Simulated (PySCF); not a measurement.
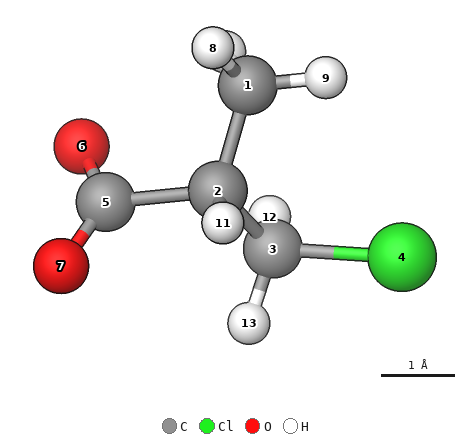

The input geometry (ball-and-stick view, seen at a tilt; atoms are numbered from 1 in the order of the input). Bond lengths as drawn: C–C 1.49 to 1.64 Å, C–Cl 1.83 Å, C–H 1.09 Å and C–O 1.23 Å.

**C₄H₆ClO₂ (charge −1): NMR shielding calculation**

The run: NMR shielding calculation of C₄H₆ClO₂, charge −1. Method and program: GIAO BLYP/pcSseg-1 NMR shielding, non-relativistic, IEF-PCM methanol (PySCF 2.14.0).

The geometry comes from this level: GFN2-xTB. It belongs to a series of runs on one base structure; here: solvent methanol; BLYP/pcSseg-1; guess vsap. Figures and captions count atoms from 1; the log counts them from 0 in places.

### Input file
```
{"job": {"kind": "nmr", "xc": "BLYP", "basis": "pcSseg-1", "solvent": "methanol", "pop": false, "scf": {"guess": "vsap"}}, "charge": -1, "multiplicity": 1}
C      1.335920    -0.405361     0.265697
C     -0.066215     0.162085     0.408810
C     -1.099170    -0.683859    -0.251916
Cl    -1.285045    -2.347393     0.493626
C     -0.193810     1.599641    -0.369353
O      0.417029     1.664661    -1.432793
O     -0.906768     2.415552     0.209621
H      2.038134     0.166043     0.870403
H      1.377223    -1.451989     0.576180
H      1.641600    -0.327103    -0.777147
H     -0.322418     0.337686     1.457903
H     -0.846924    -0.882477    -1.293287
H     -2.093946    -0.246998    -0.175472
```

The first line tells a small driver script what to run in PySCF; the rest is the geometry in Å.

Machine: 1 CPU thread, shared host.

Launched with:
```bash
OMP_NUM_THREADS=1 python <driver script> task.json out
```

### Output
```
final grid: 111232 points
cycle   1  E = -759.0213971336  dE =  5.876e+00  |g| = 4.559e+00  |ddm| = 2.336e+01
cycle   2  E = -734.1622960951  dE =  2.486e+01  |g| = 1.053e+01  |ddm| = 2.421e+01
cycle   3  E = -764.6976027271  dE = -3.054e+01  |g| = 2.962e+00  |ddm| = 6.829e+00
cycle   4  E = -764.9954677137  dE = -2.979e-01  |g| = 2.816e+00  |ddm| = 3.888e+00
cycle   5  E = -766.4958263972  dE = -1.500e+00  |g| = 9.746e-01  |ddm| = 3.137e+00
cycle   6  E = -766.6415585597  dE = -1.457e-01  |g| = 6.007e-01  |ddm| = 1.132e+00
cycle   7  E = -766.6922074500  dE = -5.065e-02  |g| = 2.645e-01  |ddm| = 5.842e-01
cycle   8  E = -766.7051947899  dE = -1.299e-02  |g| = 3.751e-02  |ddm| = 2.115e-01
cycle   9  E = -766.7054652136  dE = -2.704e-04  |g| = 1.213e-02  |ddm| = 4.334e-02
cycle  10  E = -766.7054946521  dE = -2.944e-05  |g| = 4.641e-03  |ddm| = 1.592e-02
cycle  11  E = -766.7054993575  dE = -4.705e-06  |g| = 9.698e-04  |ddm| = 6.031e-03
cycle  12  E = -766.7054995833  dE = -2.258e-07  |g| = 1.086e-04  |ddm| = 1.130e-03
cycle  13  E = -766.7054995859  dE = -2.544e-09  |g| = 3.770e-05  |ddm| = 1.471e-04
cycle  14  E = -766.7054995860  dE = -1.173e-10  |g| = 3.305e-05  |ddm| = 4.641e-05
cycle  15  E = -766.7054995862  dE = -2.046e-10  |g| = 8.393e-06  |ddm| = 2.693e-05
converged SCF energy = -766.7054995862

GIAO shielding tensors (ppm)
atom      isotropic    diamagn.    paramagn.     s11        s22        s33       span
  0 C      159.256     246.315     -87.059    143.800    155.717    178.250     34.451
  1 C      116.642     249.415    -132.773     86.036    113.304    150.586     64.550
  2 C      109.132     246.650    -137.518     68.517    112.064    146.815     78.297
  3 Cl     838.764    1147.281    -308.516    632.248    783.159   1100.886    468.638
  4 C        7.728     245.657    -237.929    -71.831     42.917     52.098    123.929
  5 O       30.170     409.646    -379.477   -166.664     -6.723    263.895    430.558
  6 O        1.882     407.815    -405.933   -175.497     -8.910    190.051    365.549
  7 H       30.765      30.363       0.402     26.981     28.514     36.799      9.818
  8 H       30.371      30.336       0.035     25.435     31.260     34.418      8.983
  9 H       30.568      31.350      -0.783     27.643     29.123     34.938      7.295
 10 H       29.668      33.357      -3.689     27.608     28.459     32.936      5.328
 11 H       27.921      30.584      -2.664     22.538     27.960     33.263     10.725
 12 H       27.327      30.145      -2.818     21.187     28.403     32.390     11.203
```

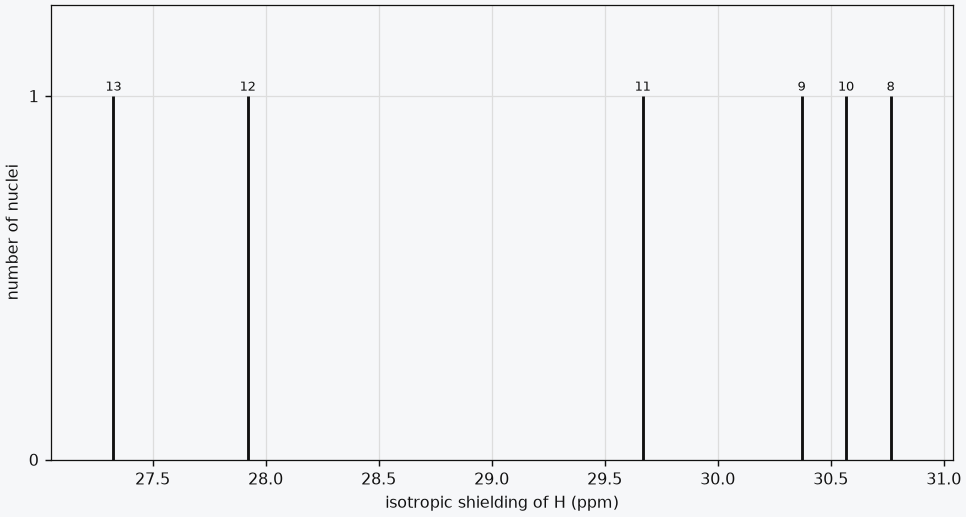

Isotropic shieldings of the hydrogen nuclei in this fixed geometry, labelled by atom number; shielding grows to the right, so chemical shift grows to the left. The least shielded is H13 (27.3 ppm), the most shielded H8 (30.8 ppm).

### Results in brief

| quantity | value |
| --- | --- |
| outcome | converged |
| total energy | −766.705500 hartree |
| HOMO | −4.38 eV |
| LUMO | 0.05 eV |
| isotropic shielding, C | 7.7 to 159.3 ppm |
| isotropic shielding, Cl | 838.8 ppm |
| isotropic shielding, O | 1.9 to 30.2 ppm |
| isotropic shielding, H | 27.3 to 30.8 ppm |
| wall time | 27 s |
| peak memory | 0.78 GiB |

Settings chosen away from the usual ones: solvent methanol; BLYP/pcSseg-1; guess vsap.

Hardware used: one thread of Arm Neoverse N1. The machine was shared with other jobs.
